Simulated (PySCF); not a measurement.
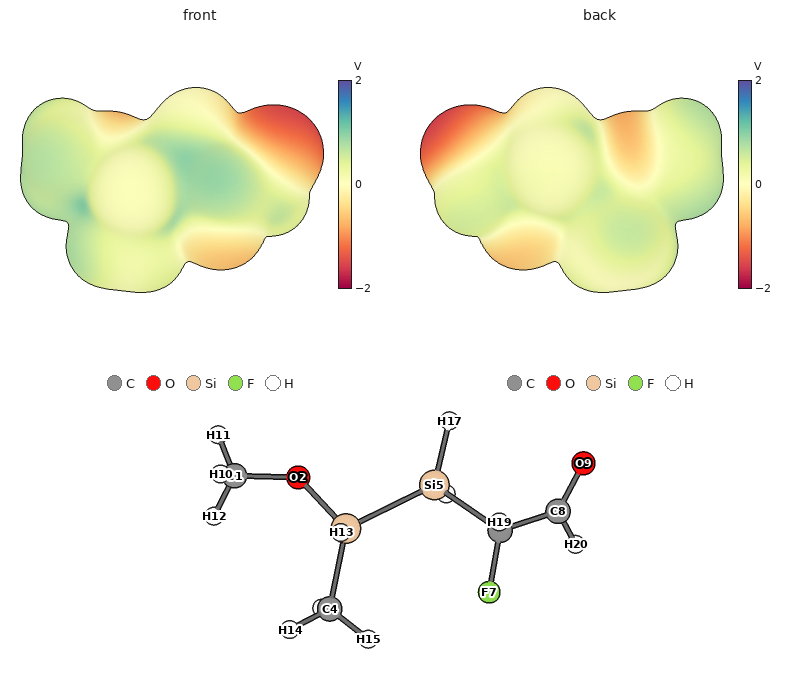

*C4H11FO2Si2. The electrostatic potential painted on the density surface at 0.001 e/bohr³, seen from the front and from behind; red is negative and blue positive. The bare structure is drawn below in the same view.*

Geometry: GFN2-xTB.

The calculation used PBE0/pcSseg-1, SCF density, gas phase, non-relativistic in PySCF.

```json
{"atom": "C", "x (Å)": "-3.2321", "y (Å)": "0.3013", "z (Å)": "-1.4952"}
{"atom": "O", "x (Å)": "-1.8425", "y (Å)": "0.1933", "z (Å)": "-1.4009"}
{"atom": "Si", "x (Å)": "-0.8869", "y (Å)": "0.3838", "z (Å)": "-0.0964"}
{"atom": "C", "x (Å)": "-1.3325", "y (Å)": "-0.8008", "z (Å)": "1.3330"}
{"atom": "Si", "x (Å)": "1.1204", "y (Å)": "-0.0948", "z (Å)": "-1.1288"}
{"atom": "C", "x (Å)": "2.4693", "y (Å)": "0.4380", "z (Å)": "0.1807"}
{"atom": "F", "x (Å)": "2.1525", "y (Å)": "-0.1714", "z (Å)": "1.3852"}
{"atom": "C", "x (Å)": "3.7725", "y (Å)": "-0.0113", "z (Å)": "-0.3193"}
{"atom": "O", "x (Å)": "4.3865", "y (Å)": "0.5206", "z (Å)": "-1.2090"}
{"atom": "H", "x (Å)": "-3.5590", "y (Å)": "1.3070", "z (Å)": "-1.2236"}
{"atom": "H", "x (Å)": "-3.5179", "y (Å)": "0.0970", "z (Å)": "-2.5272"}
{"atom": "H", "x (Å)": "-3.7227", "y (Å)": "-0.4160", "z (Å)": "-0.8341"}
{"atom": "H", "x (Å)": "-1.0412", "y (Å)": "1.7547", "z (Å)": "0.4406"}
{"atom": "H", "x (Å)": "-2.2441", "y (Å)": "-0.5041", "z (Å)": "1.8482"}
{"atom": "H", "x (Å)": "-0.5383", "y (Å)": "-0.8336", "z (Å)": "2.0724"}
{"atom": "H", "x (Å)": "-1.4786", "y (Å)": "-1.8156", "z (Å)": "0.9681"}
{"atom": "H", "x (Å)": "1.5266", "y (Å)": "0.6149", "z (Å)": "-2.3456"}
{"atom": "H", "x (Å)": "1.4009", "y (Å)": "-1.5198", "z (Å)": "-1.3777"}
{"atom": "H", "x (Å)": "2.4358", "y (Å)": "1.5159", "z (Å)": "0.3455"}
{"atom": "H", "x (Å)": "4.1259", "y (Å)": "-0.9483", "z (Å)": "0.1520"}
```

### Describe the electrostatic potential map.

The most negative region (about −1.5 V) lies over O9, the most positive (about +0.9 V) over C1, Si3, Si5 and H19. O9 is a likely acceptor of a hydrogen bond.

### How polar is the molecule by this calculation?

Its dipole moment is 4.00 D.

The PBE0/pcSseg-1 NMR shielding run behind this (20 atoms in its input) took 55 s on one thread of Arm Neoverse V2, with a peak memory of 0.98 GiB. The host was shared, so the time is rough.
